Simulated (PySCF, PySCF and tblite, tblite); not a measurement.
**nido-2,3-C2B4H8 (Et for H, site b on B) (C₄H₁₂B₄): a path driven as a shift of bonds, and NMR exchange**

Aim: the barrier and rate of a shift of bonds in nido-2,3-C2B4H8 (Et for H, site b on B) (C₄H₁₂B₄), and what it does to NMR lines.

Programs: PySCF 2.14.0 with density-fitted response routines of our own, and tblite 0.8.0. All values are computed, except where a source is named. Atoms count from 0 throughout.

### Step 1. The molecule as given

20 atoms, charge 0, multiplicity 1; geometry from: force field or distance geometry start.

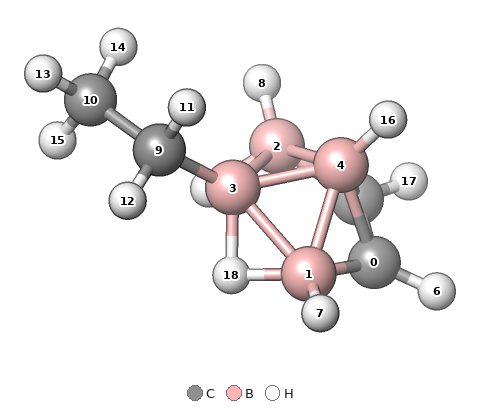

The starting geometry (carbon grey, boron pink, hydrogen white), atoms numbered.

### Step 2. GFN2-xTB relaxation, start minimum

What the job is given:

```
{"job": {"xc": "GFN2-xTB", "basis": "xTB", "kind": "relax"}, "charge": 0, "multiplicity": 1}
C     -1.057300    -2.249000    -0.147600
B     -1.447400    -1.034300     0.681000
B      0.613700    -0.696700    -1.175200
B     -0.234100     0.228500     0.151600
B      0.333900    -1.370000     0.492200
C     -0.034000    -2.069300    -1.102100
H     -1.381000    -3.256800     0.068500
H     -2.105200    -1.076300     1.655900
H      1.603900    -0.461100    -1.750400
C      0.131300     1.637100     0.838300
C      0.829200     2.616700    -0.118600
H      0.790100     1.482100     1.694300
H     -0.761100     2.133000     1.241700
H      1.091900     3.544100     0.392700
H      1.745500     2.190800    -0.505000
H      0.186300     2.869200    -0.947500
H      1.092300    -1.861300     1.226600
H      0.390200    -2.961500    -1.558500
H     -1.592100     0.050600     0.052900
H     -0.201200     0.295000    -1.193800
```

The run is started by

```sh
$ OMP_NUM_THREADS=1 python ens_run.py task.json out
```

One launch serves the whole session.

Log:

```text
step      E/eV     max force
  0    -531.84883    0.434
  1    -531.85614    0.136
  2    -531.85733    0.075
  3    -531.85836    0.055
  4    -531.85865    0.034
  5    -531.85879    0.022
  6    -531.85887    0.019
  7    -531.85894    0.022
  8    -531.85899    0.017
  9    -531.85902    0.011
 10    -531.85904    0.009
 11    -531.85905    0.009
 12    -531.85906    0.006
 13    -531.85907    0.005
 14    -531.85907    0.004
 15    -531.85908    0.004
 16    -531.85908    0.004
 17    -531.85908    0.004
 18    -531.85909    0.004
 19    -531.85909    0.004
 20    -531.85909    0.002
 21    -531.82386    0.738
 22    -531.84494    0.406
 23    -531.85639    0.306
 24    -531.85936    0.180
 25    -531.86086    0.077
 26    -531.86140    0.056
 27    -531.86186    0.063
 28    -531.86207    0.044
 29    -531.86222    0.035
 30    -531.86229    0.017
 31    -531.86232    0.017
 32    -531.86234    0.014
 33    -531.86237    0.017
 34    -531.86239    0.012
 35    -531.86240    0.010
 36    -531.86242    0.009
 37    -531.86243    0.015
 38    -531.86245    0.015
 39    -531.86247    0.011
 40    -531.86249    0.010
 41    -531.86251    0.018
 42    -531.86254    0.024
 43    -531.86258    0.022
 44    -531.86262    0.014
 45    -531.86267    0.014
 46    -531.86272    0.029
 47    -531.86279    0.037
 48    -531.86288    0.030
 49    -531.86298    0.030
 50    -531.86310    0.033
 51    -531.86330    0.057
 52    -531.86363    0.087
 53    -531.86411    0.093
 54    -531.86461    0.061
 55    -531.86505    0.052
 56    -531.86541    0.050
 57    -531.86569    0.094
 58    -531.86620    0.080
 59    -531.86694    0.071
 60    -531.86765    0.067
 61    -531.86824    0.073
 62    -531.86908    0.064
 63    -531.86975    0.059
 64    -531.87051    0.076
 65    -531.87120    0.077
 66    -531.87219    0.069
 67    -531.87303    0.066
 68    -531.87418    0.078
 69    -531.87592    0.116
 70    -531.87716    0.140
 71    -531.87774    0.119
 72    -531.87929    0.086
 73    -531.88009    0.053
 74    -531.88111    0.059
 75    -531.88182    0.059
 76    -531.88252    0.069
 77    -531.88330    0.084
 78    -531.88428    0.061
 79    -531.88560    0.056
 80    -531.88644    0.084
 81    -531.88720    0.090
 82    -531.88813    0.068
 83    -531.88900    0.044
 84    -531.88971    0.051
 85    -531.89014    0.056
 86    -531.89070    0.048
 87    -531.89125    0.051
 88    -531.89189    0.053
 89    -531.89242    0.071
 90    -531.89297    0.074
 91    -531.89345    0.058
 92    -531.89392    0.053
 93    -531.89416    0.027
 94    -531.89429    0.029
 95    -531.89444    0.030
 96    -531.89461    0.029
 97    -531.89478    0.032
 98    -531.89494    0.031
 99    -531.89509    0.028
100    -531.89526    0.033
101    -531.89545    0.039
102    -531.89562    0.030
103    -531.89577    0.025
104    -531.89591    0.026
105    -531.89606    0.037
106    -531.89622    0.033
107    -531.89637    0.028
108    -531.89653    0.024
109    -531.89668    0.030
110    -531.89685    0.038
111    -531.89697    0.026
112    -531.89705    0.018
113    -531.89710    0.016
114    -531.89714    0.017
115    -531.89717    0.015
116    -531.89720    0.011
117    -531.89722    0.008
118    -531.89724    0.009
119    -531.89725    0.007
120    -531.89726    0.008
121    -531.89727    0.005
122    -531.89727    0.004
123    -531.89727    0.004
124    -531.89728    0.004
125    -531.89728    0.004
126    -531.89728    0.004
127    -531.89728    0.005
128    -531.89729    0.004
129    -531.89729    0.005
130    -531.89730    0.006
131    -531.89730    0.006
132    -531.89731    0.004
133    -531.89731    0.004
134    -531.89731    0.005
135    -531.89732    0.006
136    -531.89732    0.005
137    -531.89732    0.005
138    -531.89733    0.004
139    -531.89733    0.005
140    -531.89733    0.004
141    -531.89733    0.003
142    -531.89734    0.003
```

The energy fell by 0.049 eV, and the atoms moved 0.71 Å (root mean square).

### Step 3. Relaxed scan, to the middle

What the job is given:

```
{"job": {"xc": "GFN2-xTB", "basis": "xTB", "coordinate": [["d", [18, 3], 1], ["d", [7, 3], -1]], "kind": "drive"}, "charge": 0, "multiplicity": 1}
C     -1.196581    -2.081998    -0.305247
B     -1.465590    -0.769939     0.402468
B      0.945873    -0.988745    -1.002940
B      0.073202     0.171357     0.108064
B      0.204781    -1.470800     0.589190
C      0.027016    -2.192923    -1.018429
H     -1.760654    -2.991270    -0.130031
H     -2.309664    -0.607718     1.198678
H      2.064520    -1.004560    -1.350870
C      0.592148     1.532890     0.785167
C      0.242660     2.797179    -0.010318
H      1.677173     1.504376     0.912831
H      0.175572     1.641220     1.789660
H      0.615905     3.690094     0.488780
H      0.682868     2.762153    -1.006150
H     -0.836360     2.901011    -0.118334
H      0.670791    -2.062555     1.481475
H      0.329066    -3.180582    -1.348354
H     -1.231937     0.289110    -0.269009
H      0.394857     0.141557    -1.217277
```

Log:

```text
point  coordinate     E/eV
  0     -1.228     -531.88038
  1     -1.078     -531.84444
  2     -0.924     -531.81142
  3     -0.773     -531.78029
  4     -0.625     -531.74167
  5     -0.480     -531.68571
  6     -0.335     -531.60998
  7     -0.192     -531.51012
  8     -0.047     -531.38667
```

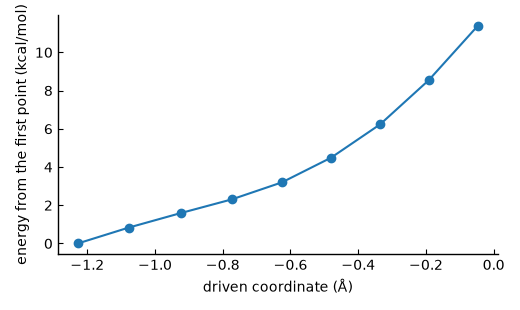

Energy along the scan.

### Step 4. Relaxed scan, from the middle, back

What the job is given:

```
{"job": {"xc": "GFN2-xTB", "basis": "xTB", "coordinate": [["d", [18, 3], 1], ["d", [7, 3], -1]], "kind": "drive"}, "charge": 0, "multiplicity": 1}
C     -1.150143    -2.066089    -0.265504
B     -1.516614    -0.598493     0.174460
B      0.965558    -0.945690    -1.025001
B      0.286414     0.126369     0.242309
B      0.197051    -1.443822     0.605354
C      0.035857    -2.170414    -1.013562
H     -1.702225    -2.968707    -0.032647
H     -2.011782    -0.433662     1.210119
H      2.049386    -0.983104    -1.471448
C      0.700795     1.524271     0.874809
C      0.257482     2.725507     0.028554
H      1.788314     1.579308     0.993191
H      0.279503     1.644098     1.876186
H      0.545319     3.664176     0.498736
H      0.711362     2.690141    -0.960917
H     -0.823749     2.724441    -0.091728
H      0.505239    -2.037343     1.562927
H      0.356035    -3.149731    -1.355234
H     -2.022052     0.023165    -0.733648
H      0.400928     0.185508    -1.118879
```

Log:

```text
point  coordinate     E/eV
  0     -0.234     -531.54315
  1     -0.376     -531.63429
  2     -0.519     -531.70313
  3     -0.663     -531.75315
  4     -0.809     -531.78814
  5     -0.959     -531.81864
  6     -1.111     -531.85243
  7     -1.259     -531.88610
```

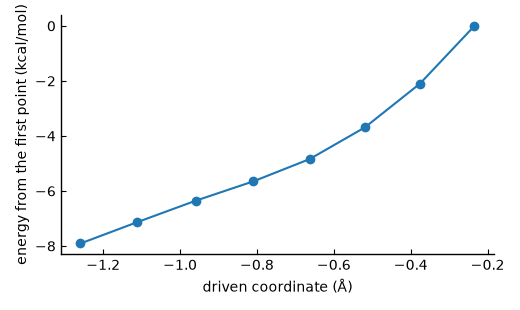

Energy along the scan.

### Step 5. Relaxed scan, from the middle, on

job is that of step 4.

Log:

```text
point  coordinate     E/eV
  0      0.102     -531.32196
  1      0.263     -531.27983
  2      0.422     -531.23006
  3      0.584     -531.17626
  4      0.746     -531.11924
  5      0.908     -531.06290
  6      1.079     -531.02177
  7      1.246     -531.55827
```

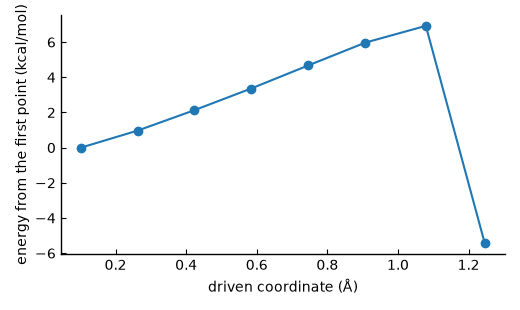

Energy along the scan.

### Step 6. Nudged elastic band, leg 1

What the job is given:

```
{"job": {"xc": "GFN2-xTB", "basis": "xTB", "kind": "neb"}, "charge": 0, "multiplicity": 1}
C     -1.200226    -2.076292    -0.315602
B     -1.472409    -0.759316     0.381436
B      0.957517    -0.997899    -0.989068
B      0.076399     0.172217     0.103955
B      0.191913    -1.467917     0.595283
C      0.032974    -2.197686    -1.010438
H     -1.771558    -2.981523    -0.143571
H     -2.327198    -0.588002     1.164274
H      2.080955    -1.020613    -1.320977
C      0.594141     1.533037     0.783370
C      0.224813     2.800033     0.001254
H      1.681055     1.511628     0.896303
H      0.190296     1.631434     1.794180
H      0.597698     3.692270     0.501886
H      0.651979     2.775417    -1.000604
H     -0.856310     2.895772    -0.091921
H      0.642918    -2.056808     1.497076
H      0.334659    -3.188830    -1.330101
H     -1.223302     0.295264    -0.291454
H      0.415359     0.134506    -1.216777
```

Log:

```text
image   E - E0 / eV
  0       0.0000
  1       0.3208
  2       0.5911
  3       0.8832
  4       0.5769
  5       0.3258
  6      -0.0001
```

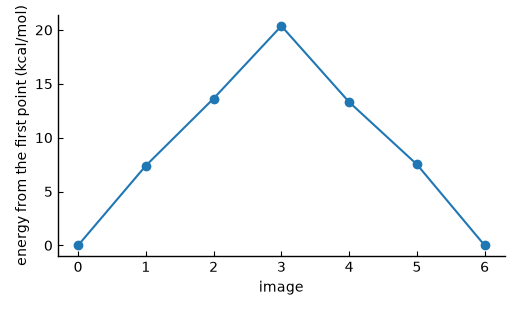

Energy along the band.

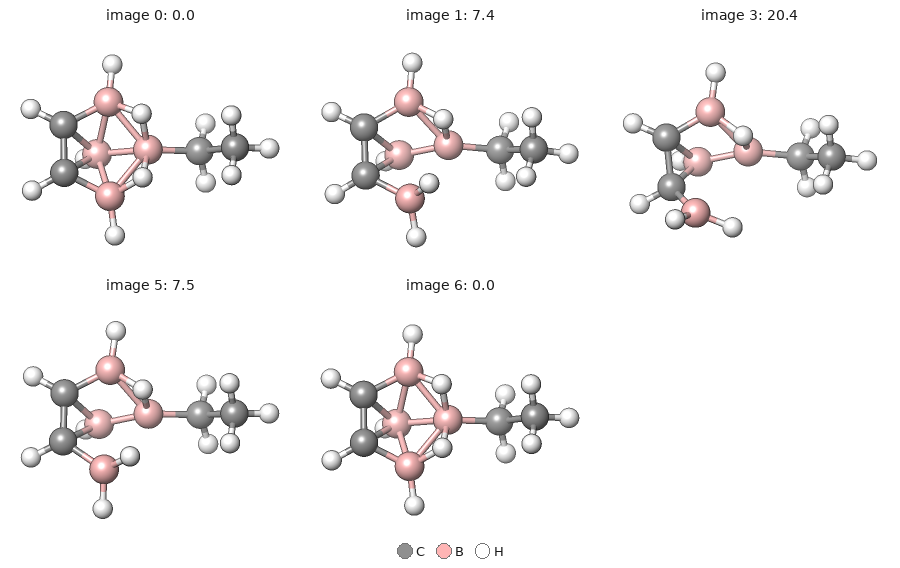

Images along the band, with energies in kcal/mol.

### Step 7. Saddle search, leg 1

What the job is given:

```
{"job": {"xc": "GFN2-xTB", "basis": "xTB", "kind": "saddle"}, "charge": 0, "multiplicity": 1}
C     -1.053898    -1.865764     0.014715
B     -2.196353    -0.871447    -0.344598
B      0.908938    -0.830685    -1.118188
B      0.602003     0.106277     0.397233
B      0.395348    -1.437118     0.731383
C      0.090940    -2.062898    -0.878063
H     -1.469894    -2.817029     0.360445
H     -2.317222     0.185247     0.147873
H      1.879110    -0.725860    -1.764068
C      0.924397     1.532765     0.996032
C      0.394597     2.717981     0.177719
H      2.011489     1.638104     1.084522
H      0.542262     1.622242     2.016655
H      0.639034     3.665288     0.656205
H      0.825631     2.723639    -0.822284
H     -0.688565     2.661541     0.081459
H      0.918425    -2.196632     1.459850
H      0.354717    -3.074655    -1.160132
H     -3.006217    -1.214282    -1.123852
H      0.245258     0.243285    -0.912908
```

Log:

```text
step      E/eV     max force
  0    -531.01405   0.0274
  1    -531.01724   0.0362
  2    -531.01888   0.0772
  3    -531.01829   0.0112
  4    -531.01924   0.0220
  5    -531.01990   0.0332
  6    -531.02071   0.0170
  7    -531.02164   0.0550
  8    -531.02116   0.0071
  9    -531.02177   0.0181
 10    -531.02242   0.0202
 11    -531.02312   0.0120
 12    -531.02403   0.0340
 13    -531.02351   0.0054
 14    -531.02406   0.0120
 15    -531.02461   0.0131
 16    -531.02519   0.0081
 17    -531.02596   0.0218
 18    -531.02676   0.0240
 19    -531.02756   0.0220
 20    -531.02859   0.0391
 21    -531.02977   0.0285
 22    -531.03082   0.0731
 23    -531.03041   0.0102
 24    -531.03116   0.0245
 25    -531.03189   0.0256
 26    -531.03262   0.0177
 27    -531.03332   0.0469
 28    -531.03299   0.0062
 29    -531.03344   0.0159
 30    -531.03385   0.0175
 31    -531.03423   0.0105
 32    -531.03458   0.0294
 33    -531.03441   0.0042
lowest wavenumbers (cm-1): -301.8 34.0 76.5 137.4 163.7 210.3
```

Point group C1; 1 imaginary mode, 302i cm⁻¹, carried by H7, H18. Steps downhill from it reached both ends.

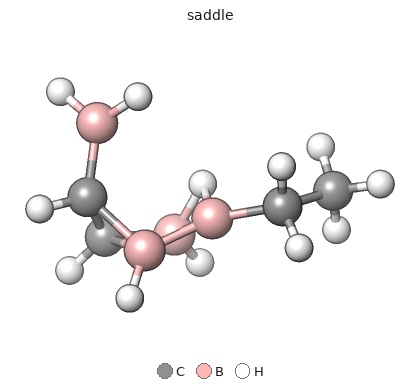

The saddle point.

### Step 8. DFT refinement, start: B3LYP-D3(BJ)/def2-SVP

What the job is given:

```
{"job": {"xc": "B3LYP", "basis": "def2-SVP", "kind": "refine"}, "charge": 0, "multiplicity": 1}
C     -1.196581    -2.081998    -0.305247
B     -1.465590    -0.769939     0.402468
B      0.945873    -0.988745    -1.002940
B      0.073202     0.171357     0.108064
B      0.204781    -1.470800     0.589190
C      0.027016    -2.192923    -1.018429
H     -1.760654    -2.991270    -0.130031
H     -2.309664    -0.607718     1.198678
H      2.064520    -1.004560    -1.350870
C      0.592148     1.532890     0.785167
C      0.242660     2.797179    -0.010318
H      1.677173     1.504376     0.912831
H      0.175572     1.641220     1.789660
H      0.615905     3.690094     0.488780
H      0.682868     2.762153    -1.006150
H     -0.836360     2.901011    -0.118334
H      0.670791    -2.062555     1.481475
H      0.329066    -3.180582    -1.348354
H     -1.231937     0.289110    -0.269009
H      0.394857     0.141557    -1.217277
```

Log:

```text
step      E/eV     max force
  0     -7045.33695   0.9435
  1     -7045.49839   0.3386
  2     -7045.50153   0.3992
  3     -7045.51330   0.0971
  4     -7045.51361   0.0674
  5     -7045.51436   0.0073
```

Run time: 2.1 min. Hardware: 1 thread of Arm Neoverse V1, shared host; peak memory 0.66 GiB.

The energy fell by 0.177 eV, and the atoms moved 0.06 Å (root mean square).

**DFT refinement, saddle of leg 1: B3LYP-D3(BJ)/def2-SVP**

What the job is given:

```
{"job": {"xc": "B3LYP", "basis": "def2-SVP", "kind": "refine"}, "charge": 0, "multiplicity": 1}
C     -0.999225    -2.022041     0.046539
B     -2.325742    -1.223290    -0.111505
B      0.620924    -0.588492    -1.203043
B      0.399801     0.184365     0.406854
B      0.420493    -1.386903     0.659236
C      0.050631    -1.955560    -0.969681
H     -1.209593    -3.051843     0.350395
H     -2.579755    -0.259310     0.504424
H      1.472635    -0.286016    -1.946309
C      0.664433     1.597755     1.057695
C      0.920985     2.746499     0.074278
H      1.508559     1.538997     1.751263
H     -0.195886     1.868130     1.680678
H      1.112004     3.679305     0.603206
H      1.785459     2.528411    -0.549548
H      0.062009     2.899290    -0.577602
H      1.138189    -2.095602     1.263860
H      0.457402    -2.884972    -1.348205
H     -3.132931    -1.633826    -0.860256
H     -0.170390     0.345105    -0.832279
```

Log:

```text
step      E/eV     max force
  0     -7042.92300   1.7296
  1     -7043.13571   0.6670
  2     -7043.21015   0.3317
  3     -7043.22823   0.2992
  4     -7043.23294   0.2271
  5     -7043.23067   0.4607
  6     -7043.23918   0.0916
  7     -7043.24016   0.0288
  8     -7043.24208   0.1518
  9     -7043.24162   0.0290
 10     -7043.24522   0.0457
 11     -7043.24795   0.0781
 12     -7043.24700   0.0734
 13     -7043.24528   0.1291
 14     -7043.24574   0.0569
 15     -7043.24584   0.0593
 16     -7043.24589   0.0672
 17     -7043.24544   0.0776
 18     -7043.24571   0.0877
 19     -7043.24639   0.0612
 20     -7043.24645   0.0380
 21     -7043.24653   0.0393
 22     -7043.24628   0.0765
 23     -7043.24662   0.0262
 24     -7043.24662   0.0506
```

Run time: 9.3 min. Hardware: 1 thread of Arm Neoverse V1, shared host; peak memory 0.66 GiB.

Diagnosis: The run ended before it met its thresholds. Numbers from the part that failed are no properties of the molecule.

### Step 9. Shieldings, start: PBE0/pcSseg-1

What the job is given:

```
{"job": {"kind": "nmr", "xc": "PBE0", "basis": "pcSseg-1", "pop": false}, "charge": 0, "multiplicity": 1}
C     -1.196581    -2.081998    -0.305247
B     -1.465590    -0.769939     0.402468
B      0.945873    -0.988745    -1.002940
B      0.073202     0.171357     0.108064
B      0.204781    -1.470800     0.589190
C      0.027016    -2.192923    -1.018429
H     -1.760654    -2.991270    -0.130031
H     -2.309664    -0.607718     1.198678
H      2.064520    -1.004560    -1.350870
C      0.592148     1.532890     0.785167
C      0.242660     2.797179    -0.010318
H      1.677173     1.504376     0.912831
H      0.175572     1.641220     1.789660
H      0.615905     3.690094     0.488780
H      0.682868     2.762153    -1.006150
H     -0.836360     2.901011    -0.118334
H      0.670791    -2.062555     1.481475
H      0.329066    -3.180582    -1.348354
H     -1.231937     0.289110    -0.269009
H      0.394857     0.141557    -1.217277
```

Log:

```text
coarse grid: 16128 points
cycle   1  E = -258.5938332002  dE =  1.298e+00  |g| = 4.314e-01  |ddm| = 3.948e+00
cycle   2  E = -258.5969241920  dE = -3.091e-03  |g| = 4.426e-01  |ddm| = 9.771e-01
cycle   3  E = -258.6513892963  dE = -5.447e-02  |g| = 4.063e-02  |ddm| = 4.907e-01
cycle   4  E = -258.6517512107  dE = -3.619e-04  |g| = 1.704e-02  |ddm| = 6.853e-02
cycle   5  E = -258.6518278566  dE = -7.665e-05  |g| = 4.901e-03  |ddm| = 2.166e-02
cycle   6  E = -258.6518341073  dE = -6.251e-06  |g| = 1.391e-03  |ddm| = 6.544e-03
final grid: 154128 points
cycle   7  E = -258.6900110699  dE = -6.073e-05  |g| = 9.496e-03  |ddm| = 5.508e-02
cycle   8  E = -258.6900046424  dE =  6.428e-06  |g| = 1.079e-02  |ddm| = 2.189e-02
cycle   9  E = -258.6900365699  dE = -3.193e-05  |g| = 5.586e-04  |ddm| = 1.140e-02
cycle  10  E = -258.6900366472  dE = -7.734e-08  |g| = 2.518e-04  |ddm| = 9.461e-04
cycle  11  E = -258.6900366642  dE = -1.694e-08  |g| = 8.399e-05  |ddm| = 3.612e-04
cycle  12  E = -258.6900366661  dE = -1.890e-09  |g| = 1.811e-05  |ddm| = 1.018e-04
cycle  13  E = -258.6900366661  dE = -8.504e-11  |g| = 3.619e-06  |ddm| = 2.443e-05
converged SCF energy = -258.6900366661

GIAO shielding tensors (ppm)
atom      isotropic    diamagn.    paramagn.     s11        s22        s33       span
  0 C       56.270     261.229    -204.959    -33.676     18.198    184.289    217.966
  1 B      109.952     195.947     -85.995     81.728    112.195    135.934     54.205
  2 B      109.958     195.952     -85.994     81.736    112.230    135.909     54.174
  3 B       91.746     198.090    -106.344     65.114     80.117    130.006     64.892
  4 B      161.916     200.773     -38.857    139.552    146.542    199.655     60.103
  5 C       56.249     261.226    -204.977    -33.728     18.155    184.321    218.048
  6 H       24.998      30.732      -5.734     21.557     24.845     28.594      7.037
  7 H       27.905      30.785      -2.880     24.233     27.048     32.433      8.200
  8 H       27.905      30.797      -2.892     24.234     27.049     32.432      8.198
  9 C      177.870     247.646     -69.776    173.506    176.312    183.793     10.287
 10 C      168.964     246.454     -77.490    158.681    161.277    186.935     28.254
 11 H       30.293      31.477      -1.183     24.860     29.756     36.264     11.404
 12 H       30.295      31.470      -1.175     24.864     29.753     36.268     11.404
 13 H       30.203      27.442       2.761     25.388     26.989     38.233     12.845
 14 H       30.564      29.715       0.848     25.790     29.490     36.411     10.620
 15 H       30.562      29.705       0.857     25.789     29.485     36.413     10.624
 16 H       32.825      31.281       1.544     26.003     27.381     45.091     19.088
 17 H       24.998      30.745      -5.746     21.557     24.845     28.593      7.036
 18 H       33.955      33.315       0.639     30.091     32.879     38.894      8.803
 19 H       33.948      33.320       0.628     30.089     32.868     38.886      8.797
```

Run time: 29 s. Hardware: 1 thread of Arm Neoverse V1, shared host; peak memory 0.9 GiB.

In short: HOMO -7.43 eV, LUMO -0.09 eV; dipole 0.64 D.

(Part 1 of 2 ends here.)
